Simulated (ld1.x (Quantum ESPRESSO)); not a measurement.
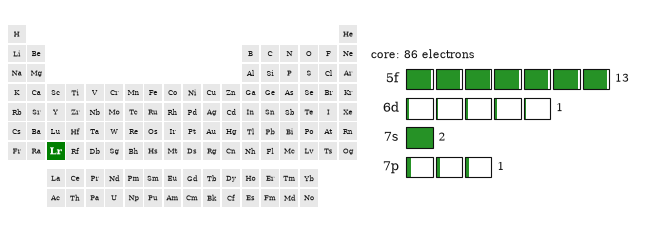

**Figure 1.** Left, the place of lawrencium in the periodic table; right, the valence shells of the reference configuration: a box for each of the 2l + 1 orbitals, shaded by the share of the shell that is filled, with the electron count at the right.

# Pseudopotential generation for Lr

- system: lawrencium (Lr, Z = 103), core [Rn], reference valence 5f13 6d1 7s2 7p1, valence charge 17.
- method: PAW potential, LDA (PZ), scalar-relativistic, made with ld1.x (Quantum ESPRESSO) 7.5

**Input**
```
 &input
   title='Lr', zed=103., rel=1, dft='PZ', iswitch=3,
   config='[Rn] 5f13 6d1 7s2 7p1',
   nld=4, rlderiv=4.35, eminld=-3.0, emaxld=5.0, deld=0.02
 /
 &inputp
   pseudotype=3, lpaw=.true., tm=.true., lloc=-2, rcloc=1.95,
   nlcc=.true., rcore=0.75,
   which_augfun='PSQ', rmatch_augfun_nc=.true.,
   file_pseudopw='Lr.UPF', file_wfcaegen='ae.wfc', file_wfcncgen='nc.wfc', file_beta='beta', file_chi='chi', file_wfcusgen='us.wfc'
 /
8
7S  1  0   2.00   0.00  2.00  2.35  0.0
7S  1  0   0.00   1.75  2.00  2.35  0.0
7P  2  1   1.00   0.00  2.90  4.00  0.0
7P  2  1   0.00   1.15  2.90  4.00  0.0
6D  3  2   1.00   0.00  2.50  3.10  0.0
6D  3  2   0.00   1.15  2.50  3.10  0.0
5F  4  3  13.00   0.00  0.75  0.85  0.0
5F  4  3   0.00   2.80  0.75  0.85  0.0
 &test
   configts(1)='5f13 6d1 7s2 7p1'
 /
```

Run as:
```bash
ld1.x < Lr.in > Lr.out
```

**The program's output**
```
     Program LD1 v.7.5
     --------------------------- All-electron run ----------------------------

     Lr
     scalar relativistic calculation

     atomic number is103.00
     dft =PZ   lsd =0 sic =0 latt =0  beta=0.20 tr2=1.0E-14
     Exchange-correlation= PZ
                           (   1   1   0   0   0   0   0)
     mesh =1301 r(mesh) = 101.01520 a.u. xmin = -7.00 dx = 0.01250
     1 Ry =  13.60569312 eV, c = 137.03599908

     n l     nl                  e(Ry)          e(Ha)          e(eV)
     1 0     1S 1( 2.00)    -11336.9502     -5668.4751   -154247.0660
     2 0     2S 1( 2.00)     -2218.7759     -1109.3880    -30187.9843
     2 1     2P 1( 6.00)     -1751.5523      -875.7762    -23831.0836
     3 0     3S 1( 2.00)      -579.9766      -289.9883     -7890.9842
     3 1     3P 1( 6.00)      -453.7161      -226.8580     -6173.1219
     4 0     4S 1( 2.00)      -157.5051       -78.7525     -2142.9660
     4 1     4P 1( 6.00)      -116.5500       -58.2750     -1585.7434
     3 2     3D 1(10.00)      -364.2862      -182.1431     -4956.3657
     5 0     5S 1( 2.00)       -37.4275       -18.7138      -509.2277
     5 1     5P 1( 6.00)       -24.1317       -12.0659      -328.3287
     4 2     4D 1(10.00)       -82.4900       -41.2450     -1122.3337
     6 0     6S 1( 2.00)        -5.7594        -2.8797       -78.3604
     5 2     5D 1(10.00)       -12.2605        -6.1302      -166.8120
     4 3     4F 1(14.00)       -48.6936       -24.3468      -662.5101
     6 1     6P 1( 6.00)        -2.6317        -1.3158       -35.8055
     5 3     5F 1(13.00)        -1.4459        -0.7230       -19.6725
     6 2     6D 1( 1.00)        -0.3236        -0.1618        -4.4033
     7 0     7S 1( 2.00)        -0.5480        -0.2740        -7.4555
     7 1     7P 1( 1.00)        -0.1572        -0.0786        -2.1390

     final scf error:  6.4E-15 reached in  30 iterations

     Etot =  -75061.321410 Ry,  -37530.660705 Ha,-1021261.304516 eV

     Ekin =   94017.201620 Ry,   47008.600810 Ha, 1279169.193523 eV
     Encl = -195324.907959 Ry,  -97662.453980 Ha,-2657530.756972 eV
     Eh   =   27375.378213 Ry,   13687.689107 Ha,  372460.995097 eV
     Exc  =   -1128.993284 Ry,    -564.496642 Ha,  -15360.736163 eV

     normalization and overlap integrals

     s(1S/1S) =  1.000000  <r> =   0.0114  <r2> =    0.0002  r(max) =   0.0064
     s(2S/2S) =  1.000000  <r> =   0.0478  <r2> =    0.0027  r(max) =   0.0399
     s(2P/2P) =  1.000000  <r> =   0.0463  <r2> =    0.0026  r(max) =   0.0356
     s(3S/3S) =  1.000000  <r> =   0.1239  <r2> =    0.0176  r(max) =   0.1139
     s(3P/3P) =  1.000000  <r> =   0.1312  <r2> =    0.0200  r(max) =   0.1213
     s(4S/4S) =  1.000000  <r> =   0.2655  <r2> =    0.0795  r(max) =   0.2535
     s(4P/4P) =  1.000000  <r> =   0.2919  <r2> =    0.0967  r(max) =   0.2767
     s(3D/3D) =  1.000000  <r> =   0.1202  <r2> =    0.0169  r(max) =   0.0993
     s(5S/5S) =  1.000000  <r> =   0.5337  <r2> =    0.3185  r(max) =   0.5106
     s(5P/5P) =  1.000000  <r> =   0.6097  <r2> =    0.4173  r(max) =   0.5786
     s(4D/4D) =  1.000000  <r> =   0.3014  <r2> =    0.1044  r(max) =   0.2802
     s(6S/6S) =  1.000000  <r> =   1.1582  <r2> =    1.4983  r(max) =   1.0674
     s(5D/5D) =  1.000000  <r> =   0.7002  <r2> =    0.5566  r(max) =   0.6394
     s(4F/4F) =  1.000000  <r> =   0.2898  <r2> =    0.0973  r(max) =   0.2382
     s(6P/6P) =  1.000000  <r> =   1.4739  <r2> =    2.4472  r(max) =   1.3038
     s(5F/5F) =  1.000000  <r> =   0.9630  <r2> =    1.1177  r(max) =   0.7617
     s(6D/6D) =  1.000000  <r> =   2.5609  <r2> =    7.8574  r(max) =   1.9209
     s(7S/7S) =  1.000000  <r> =   3.1612  <r2> =   11.3019  r(max) =   2.6920
     s(7P/7P) =  1.000000  <r> =   4.9273  <r2> =   27.9122  r(max) =   4.0159

     ------------------------ End of All-electron run ------------------------

     --------------------- Generating PAW atomic setup --------------------

      Generating local potential from pseudized AE potential:
      Matching radius rcloc =   1.9500
      Enforcing V''(0)=0 (lloc=-2)

      Local pseudo, rcloc= 1.945 Estimated cut-off energy=     8.52 Ry

      Computing core charge for nlcc:

       r > 0.75 : true rho core
       r < 0.75 : rho core = a sin(br)/r    a=  64.63  b=   3.34

      Integrated core pseudo-charge :  28.00
      Wfc-us  7S rcutus= 2.376  Estimated cut-off energy=    21.36 Ry
      Wfc-us  7S rcutus= 2.376  Estimated cut-off energy=    10.45 Ry
      Wfc-us  7P rcutus= 4.016  Estimated cut-off energy=     4.64 Ry
      Wfc-us  7P rcutus= 4.016  Estimated cut-off energy=     8.36 Ry
      Wfc-us  6D rcutus= 3.128  Estimated cut-off energy=    11.90 Ry
      Wfc-us  6D rcutus= 3.128  Estimated cut-off energy=    21.93 Ry
      Wfc-us  5F rcutus= 0.852  Estimated cut-off energy=   212.16 Ry
      Wfc-us  5F rcutus= 0.852  Estimated cut-off energy=   223.24 Ry

     Required augmentation: PSQ   radius:    4.000000
      Problem with multipole  6  2:  6  2 l3=  4      0.0000425

     Q pseudized with Bessel functions
     Expected ecutrho=    1012.0534 due to l1=  3   l2=  3

     Estimated PAW energy =-1299.468977 Ryd

     The PAW screened D coefficients
     1.70617    -0.55796     0.00000     0.00000     0.00000     0.00000
     0.00000     0.00000
    -0.55796     0.60085     0.00000     0.00000     0.00000     0.00000
     0.00000     0.00000
     0.00000     0.00000     0.27536     0.38496     0.00000     0.00000
     0.00000     0.00000
     0.00000     0.00000     0.38496     0.59822     0.00000     0.00000
     0.00000     0.00000
     0.00000     0.00000     0.00000     0.00000    -0.09454     0.24051
     0.00000     0.00000
     0.00000     0.00000     0.00000     0.00000     0.24051    -0.41348
     0.00000     0.00000
     0.00000     0.00000     0.00000     0.00000     0.00000     0.00000
   -18.07890   -12.38937
     0.00000     0.00000     0.00000     0.00000     0.00000     0.00000
   -12.38937    -9.31302

     The PAW descreened D coefficients (US)
    -3.11066     0.37639     0.00000     0.00000     0.00000     0.00000
     0.00000     0.00000
     0.37639     1.13103     0.00000     0.00000     0.00000     0.00000
     0.00000     0.00000
     0.00000     0.00000     0.33213     0.41385     0.00000     0.00000
     0.00000     0.00000
     0.00000     0.00000     0.41385     0.44870     0.00000     0.00000
     0.00000     0.00000
     0.00000     0.00000     0.00000     0.00000     0.29884     0.77116
     0.00000     0.00000
     0.00000     0.00000     0.00000     0.00000     0.77116    -9.17563
     0.00000     0.00000
     0.00000     0.00000     0.00000     0.00000     0.00000     0.00000
   -17.54913   -11.93728
     0.00000     0.00000     0.00000     0.00000     0.00000     0.00000
   -11.93728    -8.93585

     ------------------- End of pseudopotential generation -------------------

     --------------------------- All-electron run ----------------------------

     Lr
     scalar relativistic calculation

     atomic number is103.00
     dft = SLA  PZ   NOGX NOGC   lsd =0 sic =0 latt =0  beta=0.20 tr2=1.0E-14
     Exchange-correlation=  SLA  PZ   NOGX NOGC
                           (   1   1   0   0   0   0   0)
     mesh =1301 r(mesh) = 101.01520 a.u. xmin = -7.00 dx = 0.01250
     1 Ry =  13.60569312 eV, c = 137.03599908

     n l     nl                  e(Ry)          e(Ha)          e(eV)
     1 0     1S 1( 2.00)    -11336.9502     -5668.4751   -154247.0660
     2 0     2S 1( 2.00)     -2218.7759     -1109.3880    -30187.9843
     2 1     2P 1( 6.00)     -1751.5523      -875.7762    -23831.0836
     3 0     3S 1( 2.00)      -579.9766      -289.9883     -7890.9842
     3 1     3P 1( 6.00)      -453.7161      -226.8580     -6173.1219
     4 0     4S 1( 2.00)      -157.5051       -78.7525     -2142.9660
     4 1     4P 1( 6.00)      -116.5500       -58.2750     -1585.7434
     3 2     3D 1(10.00)      -364.2862      -182.1431     -4956.3657
     5 0     5S 1( 2.00)       -37.4275       -18.7138      -509.2277
     5 1     5P 1( 6.00)       -24.1317       -12.0659      -328.3287
     4 2     4D 1(10.00)       -82.4900       -41.2450     -1122.3337
     6 0     6S 1( 2.00)        -5.7594        -2.8797       -78.3604
     5 2     5D 1(10.00)       -12.2605        -6.1302      -166.8120
     4 3     4F 1(14.00)       -48.6936       -24.3468      -662.5101
     6 1     6P 1( 6.00)        -2.6317        -1.3158       -35.8055
     5 3     5F 1(13.00)        -1.4459        -0.7230       -19.6725
     6 2     6D 1( 1.00)        -0.3236        -0.1618        -4.4033
     7 0     7S 1( 2.00)        -0.5480        -0.2740        -7.4555
     7 1     7P 1( 1.00)        -0.1572        -0.0786        -2.1390

     final scf error:  6.4E-15 reached in  30 iterations

     Etot =  -75061.321410 Ry,  -37530.660705 Ha,-1021261.304516 eV

     Ekin =   94017.201620 Ry,   47008.600810 Ha, 1279169.193523 eV
     Encl = -195324.907959 Ry,  -97662.453980 Ha,-2657530.756972 eV
     Eh   =   27375.378213 Ry,   13687.689107 Ha,  372460.995097 eV
     Exc  =   -1128.993284 Ry,    -564.496642 Ha,  -15360.736163 eV

     normalization and overlap integrals

     s(1S/1S) =  1.000000  <r> =   0.0114  <r2> =    0.0002  r(max) =   0.0064
     s(2S/2S) =  1.000000  <r> =   0.0478  <r2> =    0.0027  r(max) =   0.0399
     s(2P/2P) =  1.000000  <r> =   0.0463  <r2> =    0.0026  r(max) =   0.0356
     s(3S/3S) =  1.000000  <r> =   0.1239  <r2> =    0.0176  r(max) =   0.1139
     s(3P/3P) =  1.000000  <r> =   0.1312  <r2> =    0.0200  r(max) =   0.1213
     s(4S/4S) =  1.000000  <r> =   0.2655  <r2> =    0.0795  r(max) =   0.2535
     s(4P/4P) =  1.000000  <r> =   0.2919  <r2> =    0.0967  r(max) =   0.2767
     s(3D/3D) =  1.000000  <r> =   0.1202  <r2> =    0.0169  r(max) =   0.0993
     s(5S/5S) =  1.000000  <r> =   0.5337  <r2> =    0.3185  r(max) =   0.5106
     s(5P/5P) =  1.000000  <r> =   0.6097  <r2> =    0.4173  r(max) =   0.5786
     s(4D/4D) =  1.000000  <r> =   0.3014  <r2> =    0.1044  r(max) =   0.2802
     s(6S/6S) =  1.000000  <r> =   1.1582  <r2> =    1.4983  r(max) =   1.0674
     s(5D/5D) =  1.000000  <r> =   0.7002  <r2> =    0.5566  r(max) =   0.6394
     s(4F/4F) =  1.000000  <r> =   0.2898  <r2> =    0.0973  r(max) =   0.2382
     s(6P/6P) =  1.000000  <r> =   1.4739  <r2> =    2.4472  r(max) =   1.3038
     s(5F/5F) =  1.000000  <r> =   0.9630  <r2> =    1.1177  r(max) =   0.7617
     s(6D/6D) =  1.000000  <r> =   2.5609  <r2> =    7.8574  r(max) =   1.9209
     s(7S/7S) =  1.000000  <r> =   3.1612  <r2> =   11.3019  r(max) =   2.6920
     s(7P/7P) =  1.000000  <r> =   4.9273  <r2> =   27.9122  r(max) =   4.0159

     ------------------------ End of All-electron run ------------------------

     Computing logarithmic derivative in   4.35594

       Warning: n=1, l=0 expected 0 nodes, found 1
       Setting wfc to zero for this iteration
       (This warning will only be printed once per wavefunction)

       Zero norm: self consistency problem; state:  3 (l=  0, j=0.0)

       Warning: n=4, l=3 expected 0 nodes, found 1
       Setting wfc to zero for this iteration
       (This warning will only be printed once per wavefunction)

       Warning: n=3, l=2 expected 0 nodes, found 1
       Setting wfc to zero for this iteration
       (This warning will only be printed once per wavefunction)

       Zero norm: self consistency problem; state:  3 (l=  0, j=0.0)
       Zero norm: self consistency problem; state:  2 (l=  2, j=0.0)
       Zero norm: self consistency problem; state:  3 (l=  0, j=0.0)

       Warning: n=2, l=1 expected 0 nodes, found 1
       Setting wfc to zero for this iteration
       (This warning will only be printed once per wavefunction)

       Zero norm: self consistency problem; state:  4 (l=  1, j=0.0)
       Zero norm: self consistency problem; state:  2 (l=  2, j=0.0)
       Zero norm: self consistency problem; state:  3 (l=  0, j=0.0)

 %%%%%%%%%%%%%%%%%%%%%%%%%%%%%%%%%%%%%%%%%%%%%%%%%%%%%%%%%%%%%%%%%%%%%%%%%%%%%%
     Error in routine normalize (2):
     negative norm?
 %%%%%%%%%%%%%%%%%%%%%%%%%%%%%%%%%%%%%%%%%%%%%%%%%%%%%%%%%%%%%%%%%%%%%%%%%%%%%%

     stopping ...
```

**What the run reported**

```
 quantity                      value
  outcome        ended with an error
 hardware  1 CPU thread, shared host
wall time                     0.85 s
```

**What went wrong**

The generator stopped with the message “normalize: negative norm?”.
